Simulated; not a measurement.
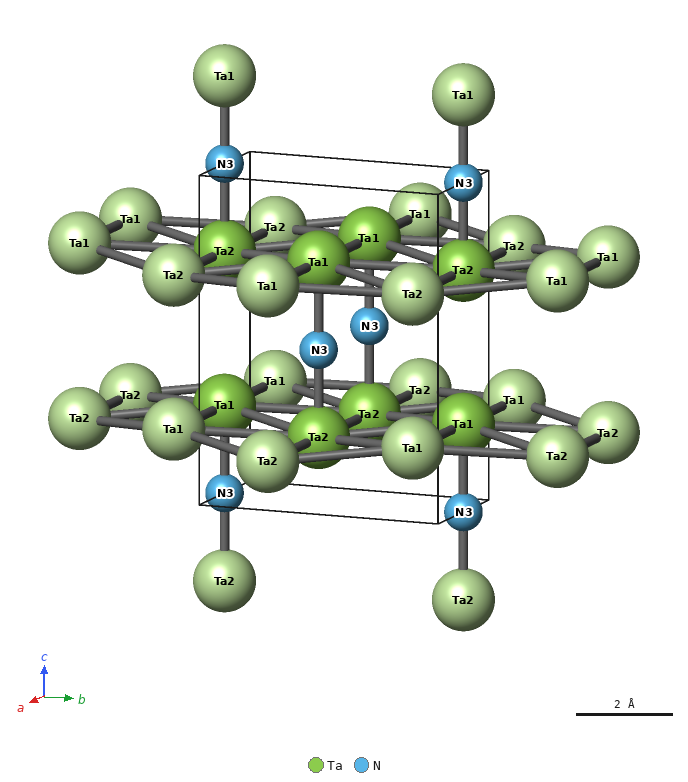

*The starting structure (ball-and-stick view of the cell 2 times as large as that of the calculation, set on its symmetry axes, seen slightly off an axis; neighbours outside the cell are drawn fainter; atoms are numbered from 1 in the order of the input).*

**Geometry relaxation of Ta₂N (part 1 of 2)**

System: Ta₂N (3 atoms in the cell).
Method: DFT PBE, scalar-relativistic, plane waves, PAW.

The structure was made by a generator, so it may or may not be a known phase. The run did not end well. Figures and captions count atoms from 1; the log counts them from 0 in places.

**The program's output**
```
Engine: dft, x86_64-unknown-linux-gnu
Pseudopotentials: kind: paw
Pseudopotential: Ta, paw, valence charge 13, recommended cutoff 420 eV (normal), Ta.paw
Pseudopotential: N, paw, valence charge 5, recommended cutoff 420 eV (normal), N.paw
Functional definition: PBE
  parameter kappa = 0.804
  parameter beta = 0.06672455060314922
  exchange = pbe_x(kappa = kappa, mu = beta*pi^2/3)
  correlation = pbe_c(beta = beta)
Crystal: 3 atoms, lattice volume = 53.468 Å³
Basis set: ecut = 420 eV, 1047 PW (Γ), exchange–correlation on 64×64×64 points (8 copies of the dense FFT grid, shifted against one another)
Bands: 20, of which v1, the nominal top of the filled ones, is band 16 counted from 1 (15 counted from 0)
Symmetry: 8 space group operations
Space group: Immm (ITA 71), of the structure as read, at distance tolerance 3.8e-5 Å
k-points: 865 of 5832
Non-local potential: Ta, projectors of the file, l = 0: 3, l = 1: 2, l = 2: 2, l = 3: 1
Non-local potential: N, projectors of the file, l = 0: 2, l = 1: 2, l = 2: 1
PAW form: soft (Blöchl's): semilocal exchange-correlation on the pseudo side does not see the compensation charge
PAW one-centre angular grid: Ta, 590 points (default); XC on 64 Gauss nodes
PAW one-centre angular grid: N, 110 points (default); XC on 64 Gauss nodes
Initial density: superposition of atomic densities (neutral atoms: chi_scale 0, normalization atom), corrected by the library's trained network
Initial wavefunctions: pseudopotential atomic-orbital guess
Functional: x = pbe(κ = 0.804, μ = 0.2195149727645171), c = pbe(β = 0.06672455060314922)
SCF iter   1: F=—  HF=-20246.212302 eV  |F-HF|=—  |Δ(HF+E_count)|=         —  Δρ=1.39e-2  dr2=9.69e-2  ethr=1.77e-3  ⟨swp⟩=5.0  Hψ=79509  notcnv=0
preconditioner: auto → Kerker (q_TF=auto, 2.491 Å⁻¹)  [metal: Δε(μ)=0.002 eV  Ē_g=6.116 eV  σ=0.100 eV  W_gap=0.01  n_scr=12 (ndim 8)  ℏωp=19.7 eV  f_vac=0.000  D(μ)=2.99/eV (n_scr^D=32)]
SCF iter   2: F=—  HF=-20246.197762 eV  |F-HF|=—  |Δ(HF+E_count)|=   1.45e-2  Δρ=5.96e-3  dr2=1.62e-2  ethr=3.13e-4  ⟨swp⟩=1.0  Hψ=24261  notcnv=0  defer=3
SCF iter   3: F=—  HF=-20246.195363 eV  |F-HF|=—  |Δ(HF+E_count)|=   2.40e-3  Δρ=1.37e-3  dr2=8.70e-4  ethr=5.24e-5  ⟨swp⟩=2.0  Hψ=19753  notcnv=0  defer=3
SCF iter   4: F=—  HF=-20246.195375 eV  |F-HF|=—  |Δ(HF+E_count)|=   1.20e-5  Δρ=2.59e-4  dr2=3.57e-5  ethr=2.81e-6  ⟨swp⟩=2.4  Hψ=22126  notcnv=0  defer=3
SCF iter   5: F=—  HF=-20246.195394 eV  |F-HF|=—  |Δ(HF+E_count)|=   1.91e-5  Δρ=5.04e-5  dr2=1.39e-6  ethr=1.15e-7  ⟨swp⟩=2.5  Hψ=23012  notcnv=0  defer=6
SCF iter   6: F=-20246.195394 eV  HF=-20246.195394 eV  |F-HF|=1.15e-8  |Δ(HF+E_count)|=   3.47e-7  Δρ=9.70e-6  dr2=5.45e-8  ethr=3.23e-10  ⟨swp⟩=6.6  Hψ=77496  notcnv=0
SCF 1 converged in 6 iterations: F = -20246.195394 eV  dr2 = 5.45e-8
  greatest PAW one-centre occupation: 1.000 electrons in one spin orbital (limit 2), on the Ta atom at site 1 (counted from 0), in its partial waves of l = 0
relax step   1: F+E_penalty+E_count = -20246.19539439 eV  Δ(F+E_penalty+E_count) = +0.000e0 eV  max|allowed force component| = 8.445e-3 eV/Å  Δτ_max = 0.0000 Å  P = +0.231 GPa  Ω = 53.468 Å³  (6 SCF iters, dr2 threshold 1.00e-7 eV, accepted)
Crystal: 3 atoms, lattice volume = 53.861 Å³
Initial density: handed on by an earlier stage of this run
Initial wavefunctions: those handed on with the density
iter 1 solved again at ethr=9.37e-6 eV; its pass at ethr=3.10e-3 eV (dr2=2.91e-3 eV) is discarded
SCF iter   1: F=—  HF=-20246.195928 eV  |F-HF|=—  |Δ(HF+E_count)|=         —  Δρ=1.86e-3  dr2=3.06e-3  ethr=9.37e-6  ⟨swp⟩=2.0  Hψ=103203  notcnv=0
preconditioner: auto → Kerker (q_TF=auto, 2.488 Å⁻¹)  [metal: Δε(μ)=0.001 eV  Ē_g=6.062 eV  σ=0.100 eV  W_gap=0.01  n_scr=12 (ndim 8)  ℏωp=19.6 eV  f_vac=0.000  D(μ)=3.22/eV (n_scr^D=32)]
SCF iter   2: F=—  HF=-20246.195456 eV  |F-HF|=—  |Δ(HF+E_count)|=   4.72e-4  Δρ=9.39e-4  dr2=8.59e-4  ethr=9.37e-6  ⟨swp⟩=1.0  Hψ=17318  notcnv=0
SCF iter   3: F=—  HF=-20246.195241 eV  |F-HF|=—  |Δ(HF+E_count)|=   2.15e-4  Δρ=2.12e-4  dr2=6.16e-5  ethr=2.77e-6  ⟨swp⟩=2.3  Hψ=21571  notcnv=0
SCF iter   4: F=—  HF=-20246.195241 eV  |F-HF|=—  |Δ(HF+E_count)|=   9.00e-8  Δρ=7.54e-5  dr2=5.14e-6  ethr=1.99e-7  ⟨swp⟩=2.0  Hψ=21615  notcnv=0
SCF iter   5: F=—  HF=-20246.195240 eV  |F-HF|=—  |Δ(HF+E_count)|=   8.14e-7  Δρ=2.32e-5  dr2=3.84e-7  ethr=1.66e-8  ⟨swp⟩=2.0  Hψ=23586  notcnv=0
SCF iter   6: F=-20246.195240 eV  HF=-20246.195240 eV  |F-HF|=4.97e-9  |Δ(HF+E_count)|=   6.90e-9  Δρ=5.29e-6  dr2=1.32e-8  ethr=9.68e-10  ⟨swp⟩=4.9  Hψ=70710  notcnv=0
SCF 2 converged in 6 iterations: F = -20246.195240 eV  dr2 = 1.32e-8
relax step   2: F+E_penalty+E_count = -20246.19524030 eV  Δ(F+E_penalty+E_count) = +1.541e-4 eV  max|allowed force component| = 3.346e-2 eV/Å  Δτ_max = 0.0086 Å  P = -0.346 GPa  Ω = 53.861 Å³  energy of the carried Pulay correction = -4.876e-4 eV  (6 SCF iters, dr2 threshold 3.00e-7 eV, accepted)
[... from here on the SCF iterations and repeated set-up lines of each step are left out, up to the last step ...]
SCF 3 converged in 6 iterations: F = -20246.195571 eV  dr2 = 1.42e-9
relax step   3: F+E_penalty+E_count = -20246.19557094 eV  Δ(F+E_penalty+E_count) = -3.306e-4 eV  max|allowed force component| = 2.283e-2 eV/Å  Δτ_max = 0.0037 Å  P = -0.089 GPa  Ω = 53.809 Å³  energy of the carried Pulay correction = -4.206e-4 eV  (6 SCF iters, dr2 threshold 3.00e-7 eV, accepted)
SCF 4 converged in 6 iterations: F = -20246.195585 eV  dr2 = 6.60e-9
relax step   4: F+E_penalty+E_count = -20246.19558451 eV  Δ(F+E_penalty+E_count) = -1.358e-5 eV  max|allowed force component| = 2.482e-2 eV/Å  Δτ_max = 0.0059 Å  P = -0.014 GPa  Ω = 53.899 Å³  energy of the carried Pulay correction = -5.290e-4 eV  (6 SCF iters, dr2 threshold 6.86e-8 eV, accepted)
SCF 5 converged in 7 iterations: F = -20246.248796 eV  dr2 = 3.23e-8
relax step   5: F+E_penalty+E_count = -20246.24879587 eV  Δ(F+E_penalty+E_count) = -5.321e-2 eV  max|allowed force component| = 2.308e-1 eV/Å  Δτ_max = 0.1032 Å  P = +2.263 GPa  Ω = 55.730 Å³  energy of the carried Pulay correction = -2.699e-3 eV  (7 SCF iters, dr2 threshold 6.54e-8 eV, accepted)
SCF 6 converged in 7 iterations: F = -20246.387527 eV  dr2 = 4.78e-8
relax step   6: F+E_penalty+E_count = -20246.38752696 eV  Δ(F+E_penalty+E_count) = -1.387e-1 eV  max|allowed force component| = 1.116e0 eV/Å  Δτ_max = 0.1241 Å  P = +6.989 GPa  Ω = 58.564 Å³  energy of the carried Pulay correction = -5.961e-3 eV  (7 SCF iters, dr2 threshold 3.00e-7 eV, accepted)
SCF 7 converged in 7 iterations: F = -20246.584763 eV  dr2 = 2.29e-8
relax step   7: F+E_penalty+E_count = -20246.58476328 eV  Δ(F+E_penalty+E_count) = -1.972e-1 eV  max|allowed force component| = 3.173e-1 eV/Å  Δτ_max = 0.0498 Å  P = +3.260 GPa  Ω = 60.787 Å³  energy of the carried Pulay correction = -8.379e-3 eV  (7 SCF iters, dr2 threshold 3.00e-7 eV, accepted)
SCF 8 converged in 7 iterations: F = -20246.723513 eV  dr2 = 2.26e-8
relax step   8: F+E_penalty+E_count = -20246.72351335 eV  Δ(F+E_penalty+E_count) = -1.388e-1 eV  max|allowed force component| = 3.464e-1 eV/Å  Δτ_max = 0.0618 Å  P = +2.589 GPa  Ω = 62.448 Å³  energy of the carried Pulay correction = -1.012e-2 eV  (7 SCF iters, dr2 threshold 3.00e-7 eV, accepted)
SCF 9 converged in 7 iterations: F = -20246.814607 eV  dr2 = 1.11e-8
relax step   9: F+E_penalty+E_count = -20246.81460750 eV  Δ(F+E_penalty+E_count) = -9.109e-2 eV  max|allowed force component| = 2.511e-1 eV/Å  Δτ_max = 0.0452 Å  P = -0.183 GPa  Ω = 64.067 Å³  energy of the carried Pulay correction = -1.174e-2 eV  (7 SCF iters, dr2 threshold 3.00e-7 eV, accepted)
SCF 10 converged in 6 iterations: F = -20246.818613 eV  dr2 = 2.15e-7
relax step  10: F+E_penalty+E_count = -20246.81861250 eV  Δ(F+E_penalty+E_count) = -4.005e-3 eV  max|allowed force component| = 1.384e0 eV/Å  Δτ_max = 0.0807 Å  P = +1.624 GPa  Ω = 65.557 Å³  energy of the carried Pulay correction = -1.319e-2 eV  (6 SCF iters, dr2 threshold 3.00e-7 eV, accepted)
SCF 11 converged in 6 iterations: F = -20246.878681 eV  dr2 = 1.64e-8
relax step  11: F+E_penalty+E_count = -20246.87868107 eV  Δ(F+E_penalty+E_count) = -6.007e-2 eV  max|allowed force component| = 1.098e-2 eV/Å  Δτ_max = 0.0029 Å  P = -0.549 GPa  Ω = 64.903 Å³  energy of the carried Pulay correction = -1.250e-2 eV  (6 SCF iters, dr2 threshold 3.00e-7 eV, accepted)
SCF 12 converged in 5 iterations: F = -20246.882054 eV  dr2 = 1.95e-7
relax step  12: F+E_penalty+E_count = -20246.88205402 eV  Δ(F+E_penalty+E_count) = -3.373e-3 eV  max|allowed force component| = 2.371e-3 eV/Å  Δτ_max = 0.0065 Å  P = +0.261 GPa  Ω = 64.311 Å³  energy of the carried Pulay correction = -1.190e-2 eV  (5 SCF iters, dr2 threshold 3.00e-7 eV, accepted)
SCF 13 converged in 5 iterations: F = -20246.881997 eV  dr2 = 3.73e-8
relax step  13: F+E_penalty+E_count = -20246.88199735 eV  Δ(F+E_penalty+E_count) = +5.667e-5 eV  max|allowed force component| = 4.854e-3 eV/Å  Δτ_max = 0.0021 Å  P = -0.071 GPa  Ω = 64.488 Å³  energy of the carried Pulay correction = -1.208e-2 eV  (5 SCF iters, dr2 threshold 3.00e-7 eV, accepted)
SCF 14 converged in 5 iterations: F = -20246.882052 eV  dr2 = 2.35e-9
relax step  14: F+E_penalty+E_count = -20246.88205170 eV  Δ(F+E_penalty+E_count) = -5.435e-5 eV  max|allowed force component| = 5.049e-4 eV/Å  Δτ_max = 0.0007 Å  P = -0.001 GPa  Ω = 64.450 Å³  energy of the carried Pulay correction = -1.204e-2 eV  (5 SCF iters, dr2 threshold 1.98e-8 eV, accepted)
SCF 15 converged in 8 iterations: F = -20247.083257 eV  dr2 = 4.62e-12
relax step  15: F+E_penalty+E_count = -20247.08325739 eV  Δ(F+E_penalty+E_count) = -2.012e-1 eV  max|allowed force component| = 1.129e-2 eV/Å  Δτ_max = 0.0000 Å  P = +2.507 GPa  Ω = 64.450 Å³  stress off target by 5.80e0 GPa  SCF on the basis re-selected at this cell (its energy is not comparable with the rows above)  (8 SCF iters)
SCF 16 converged in 6 iterations: F = -20247.159913 eV  dr2 = 9.24e-8
relax step  16: F+E_penalty+E_count = -20247.15991344 eV  Δ(F+E_penalty+E_count) = -7.666e-2 eV  max|allowed force component| = 1.865e-1 eV/Å  Δτ_max = 0.0461 Å  P = +1.380 GPa  Ω = 64.969 Å³  energy of the carried Pulay correction = -4.111e-4 eV  (6 SCF iters, dr2 threshold 3.00e-7 eV, accepted)
SCF 17 converged in 7 iterations: F = -20247.240213 eV  dr2 = 9.70e-9
relax step  17: F+E_penalty+E_count = -20247.24021261 eV  Δ(F+E_penalty+E_count) = -8.030e-2 eV  max|allowed force component| = 1.637e-1 eV/Å  Δτ_max = 0.0407 Å  P = +0.049 GPa  Ω = 64.702 Å³  energy of the carried Pulay correction = -3.070e-5 eV  (7 SCF iters, dr2 threshold 3.00e-7 eV, accepted)
SCF 18 converged in 7 iterations: F = -20247.355967 eV  dr2 = 1.18e-8
relax step  18: F+E_penalty+E_count = -20247.35596654 eV  Δ(F+E_penalty+E_count) = -1.158e-1 eV  max|allowed force component| = 3.291e-1 eV/Å  Δτ_max = 0.0428 Å  P = -0.659 GPa  Ω = 63.400 Å³  energy of the carried Pulay correction = +1.431e-3 eV  (7 SCF iters, dr2 threshold 3.00e-7 eV, accepted)
SCF 19 converged in 6 iterations: F = -20247.517175 eV  dr2 = 9.63e-8
relax step  19: F+E_penalty+E_count = -20247.51717539 eV  Δ(F+E_penalty+E_count) = -1.612e-1 eV  max|allowed force component| = 4.146e-1 eV/Å  Δτ_max = 0.0330 Å  P = -0.477 GPa  Ω = 61.121 Å³  energy of the carried Pulay correction = +3.961e-3 eV  (6 SCF iters, dr2 threshold 3.00e-7 eV, accepted)
SCF 20 converged in 7 iterations: F = -20247.692310 eV  dr2 = 5.62e-9
relax step  20: F+E_penalty+E_count = -20247.69230953 eV  Δ(F+E_penalty+E_count) = -1.751e-1 eV  max|allowed force component| = 4.977e-1 eV/Å  Δτ_max = 0.0290 Å  P = +0.391 GPa  Ω = 58.421 Å³  energy of the carried Pulay correction = +7.051e-3 eV  (7 SCF iters, dr2 threshold 3.00e-7 eV, accepted)
SCF 21 converged in 6 iterations: F = -20247.772570 eV  dr2 = 2.30e-8
relax step  21: F+E_penalty+E_count = -20247.77257042 eV  Δ(F+E_penalty+E_count) = -8.026e-2 eV  max|allowed force component| = 3.090e-2 eV/Å  Δτ_max = 0.0134 Å  P = +0.036 GPa  Ω = 56.588 Å³  energy of the carried Pulay correction = +9.291e-3 eV  (6 SCF iters, dr2 threshold 3.00e-7 eV, accepted)
SCF 22 converged in 6 iterations: F = -20247.794036 eV  dr2 = 1.99e-7
relax step  22: F+E_penalty+E_count = -20247.79403604 eV  Δ(F+E_penalty+E_count) = -2.147e-2 eV  max|allowed force component| = 1.373e-1 eV/Å  Δτ_max = 0.0113 Å  P = -0.316 GPa  Ω = 55.933 Å³  energy of the carried Pulay correction = +1.011e-2 eV  (6 SCF iters, dr2 threshold 3.00e-7 eV, accepted)
Crystal: 3 atoms, lattice volume = 53.617 Å³
Basis set: ecut = 420 eV, 1051 PW (Γ), exchange–correlation on 80×80×80 points (8 copies of the dense FFT grid, shifted against one another)
iter 1 solved again at ethr=2.37e-4 eV; its pass at ethr=3.10e-3 eV (dr2=7.35e-2 eV) is discarded
SCF iter   1: F=—  HF=-20247.790396 eV  |F-HF|=—  |Δ(HF+E_count)|=         —  Δρ=1.46e-2  dr2=7.41e-2  ethr=2.37e-4  ⟨swp⟩=1.0  Hψ=125920  notcnv=0
preconditioner: auto → Kerker (q_TF=auto, 2.490 Å⁻¹)  [metal: Δε(μ)=0.008 eV  Ē_g=6.196 eV  σ=0.100 eV  W_gap=0.04  n_scr=12 (ndim 8)  ℏωp=19.6 eV  f_vac=0.004  D(μ)=1.47/eV (n_scr^D=12)]
SCF iter   2: F=—  HF=-20247.779474 eV  |F-HF|=—  |Δ(HF+E_count)|=   1.09e-2  Δρ=8.01e-3  dr2=2.32e-2  ethr=2.37e-4  ⟨swp⟩=1.0  Hψ=17315  notcnv=0
SCF iter   3: F=—  HF=-20247.775859 eV  |F-HF|=—  |Δ(HF+E_count)|=   3.61e-3  Δρ=3.36e-3  dr2=6.45e-3  ethr=7.49e-5  ⟨swp⟩=2.1  Hψ=22842  notcnv=0
SCF iter   4: F=—  HF=-20247.774784 eV  |F-HF|=—  |Δ(HF+E_count)|=   1.08e-3  Δρ=6.56e-4  dr2=4.28e-4  ethr=2.08e-5  ⟨swp⟩=2.0  Hψ=22868  notcnv=0
SCF iter   5: F=—  HF=-20247.774805 eV  |F-HF|=—  |Δ(HF+E_count)|=   2.11e-5  Δρ=2.44e-4  dr2=9.86e-5  ethr=1.38e-6  ⟨swp⟩=2.2  Hψ=20256  notcnv=0
SCF iter   6: F=—  HF=-20247.774753 eV  |F-HF|=—  |Δ(HF+E_count)|=   5.23e-5  Δρ=5.54e-5  dr2=2.92e-6  ethr=3.18e-7  ⟨swp⟩=2.0  Hψ=21692  notcnv=0
SCF iter   7: F=-20247.774754 eV  HF=-20247.774754 eV  |F-HF|=5.83e-8  |Δ(HF+E_count)|=   1.48e-6  Δρ=9.95e-6  dr2=5.23e-8  ethr=9.68e-10  ⟨swp⟩=4.0  Hψ=73980  notcnv=0
the search or the solves at the SCF's close seem to have found levels that the self-consistency loop had missed (the run counts 2). By its estimate they hold under 1e-12 electrons; where the run keeps them, the occupations were computed again with them
SCF 23 converged in 7 iterations: F = -20247.774754 eV  dr2 = 5.23e-8
relax step  23: F+E_penalty+E_count = -20247.77475436 eV  Δ(F+E_penalty+E_count) = +1.928e-2 eV  max|allowed force component| = 3.623e-1 eV/Å  Δτ_max = 0.0413 Å  P = +1.291 GPa  Ω = 53.617 Å³  energy of the carried Pulay correction = +1.304e-2 eV  (7 SCF iters, dr2 threshold 3.00e-7 eV, rejected (line search))
Crystal: 3 atoms, lattice volume = 55.505 Å³
iter 1 solved again at ethr=1.12e-4 eV; its pass at ethr=3.10e-3 eV (dr2=3.48e-2 eV) is discarded
SCF iter   1: F=—  HF=-20247.822343 eV  |F-HF|=—  |Δ(HF+E_count)|=         —  Δρ=9.37e-3  dr2=3.50e-2  ethr=1.12e-4  ⟨swp⟩=1.1  Hψ=123766  notcnv=0
preconditioner: auto → LDOS  [metal: Δε(μ)=0.001 eV  Ē_g=6.114 eV  σ=0.100 eV  W_gap=0.01  n_scr=12 (ndim 8)  ℏωp=19.3 eV  f_vac=0.015  D(μ)=1.57/eV (n_scr^D=12)  β→1.0]
SCF iter   2: F=—  HF=-20247.815716 eV  |F-HF|=—  |Δ(HF+E_count)|=   6.63e-3  Δρ=4.22e-3  dr2=1.30e-2  ethr=1.12e-4  ⟨swp⟩=2.1  Hψ=28271  notcnv=0
SCF iter   3: F=—  HF=-20247.815648 eV  |F-HF|=—  |Δ(HF+E_count)|=   6.81e-5  Δρ=3.67e-3  dr2=1.29e-2  ethr=4.19e-5  ⟨swp⟩=2.0  Hψ=24400  notcnv=0
SCF iter   4: F=—  HF=-20247.814025 eV  |F-HF|=—  |Δ(HF+E_count)|=   1.62e-3  Δρ=1.24e-3  dr2=1.49e-3  ethr=4.17e-5  ⟨swp⟩=1.9  Hψ=19715  notcnv=0
SCF iter   5: F=—  HF=-20247.813816 eV  |F-HF|=—  |Δ(HF+E_count)|=   2.09e-4  Δρ=3.70e-4  dr2=1.05e-4  ethr=4.80e-6  ⟨swp⟩=2.0  Hψ=20174  notcnv=0
SCF iter   6: F=—  HF=-20247.813803 eV  |F-HF|=—  |Δ(HF+E_count)|=   1.29e-5  Δρ=3.97e-5  dr2=1.08e-6  ethr=3.38e-7  ⟨swp⟩=2.0  Hψ=22933  notcnv=0
SCF iter   7: F=—  HF=-20247.813864 eV  |F-HF|=—  |Δ(HF+E_count)|=   6.10e-5  Δρ=9.84e-6  dr2=2.05e-8  ethr=3.48e-9  ⟨swp⟩=2.1  Hψ=28337  notcnv=0
SCF iter   8: F=—  HF=-20247.813864 eV  |F-HF|=—  |Δ(HF+E_count)|=   4.42e-9  Δρ=2.13e-6  dr2=9.48e-10  ethr=6.62e-11  ⟨swp⟩=2.2  Hψ=25155  notcnv=0
SCF iter   9: F=—  HF=-20247.813864 eV  |F-HF|=—  |Δ(HF+E_count)|=  3.86e-10  Δρ=2.41e-7  dr2=4.80e-11  ethr=3.06e-12  ⟨swp⟩=2.5  Hψ=27966  notcnv=0
```

Cost: the PBE cell relaxation behind this (3 atoms in its input) was stopped at its time limit after 23 min of wall time on one thread of Intel Xeon Platinum 8259CL (Skylake/Cascade Lake), with a peak memory of 1.2 GiB. Command: `dft run input.yaml --threads 1 --pin off --max-ram 2560MiB --backend cpu --events-out ev --progress --plain --runs-dir out`. The host was shared, and the program was a development build.
